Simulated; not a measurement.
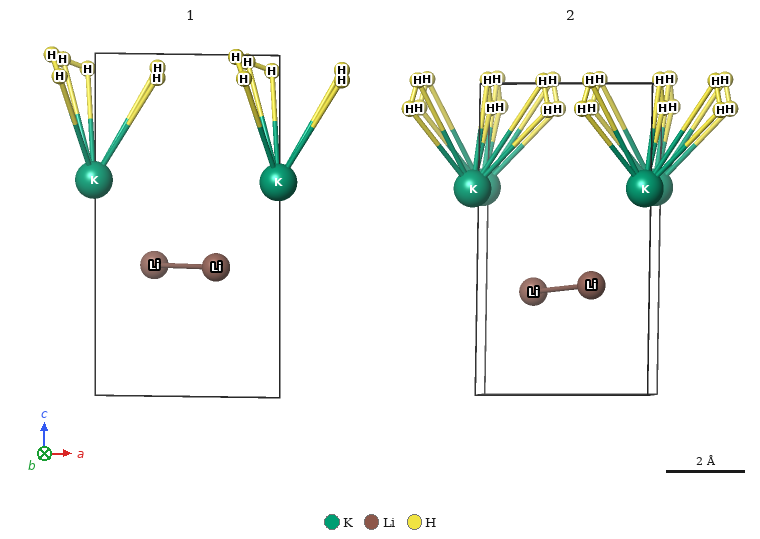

Two geometries of crystalline KLi2H6 (a generated structure, set up in P1) (coarse preliminary run), drawn at one scale. One is the start of a relaxation, the other its converged end. Style: ball-and-stick. Shown: the cell of the calculation, along the b axis.

Level of theory: DFT PBE, scalar-relativistic, plane waves, PAW. (plane-wave cutoff 420 eV; k-point mesh 4 × 4 × 2; occupations gaussian; smearing width 0.1 eV; no spin polarisation; cell and atoms relaxed; force threshold 0.04 eV/Å; at most 70 steps)

### Which geometry has the lower energy?

Structure 2 is the relaxed one. An H atom moves most relative to the cell: 1.10 Å roughly along [1 1 0]. By element the largest moves are H 1.10 Å, Li 0.45 Å, K 0.31 Å. Cell: a 5.414 → 4.926 Å (−9.0 %), b 5.449 → 4.947 Å (−9.2 %), c 8.789 → 7.998 Å (−9.0 %), α 90.6° → 89.8°, β 90.4° → 89.1°, γ 118.9° → 113.2°. Volume −21.1 %. Near-neighbour distances that change, for instance: H–K 3.262 → 2.865 Å, H–K 3.238 → 2.855 Å, H–K 3.582 → 3.284 Å, H–K 3.175 → 2.920 Å. Bond angles that change, for instance: Li–Li–Li 121.8° → 132.8°, Li–Li–Li 119.7° → 113.5°, Li–Li–Li 118.5° → 112.7°. The space group stays P1 (No. 1). The energy falls by 31.2 meV per atom in 17 accepted moves (19 points after the start). The largest force component goes from 0.3 to 0.026 eV/Å. The pressure goes from −0.23 to −0.06 GPa. The line search rejected the trial step at point 5 of the run. The SCF was repeated once at an unchanged geometry on a basis and grid sized afresh for the cell, which shifted the energy by 1.1 meV per atom at most. The run took 4.1 min on 1 thread of Intel(R) Xeon(R) Processor @ 2.70GHz (shared host), peak memory 0.46 GiB.
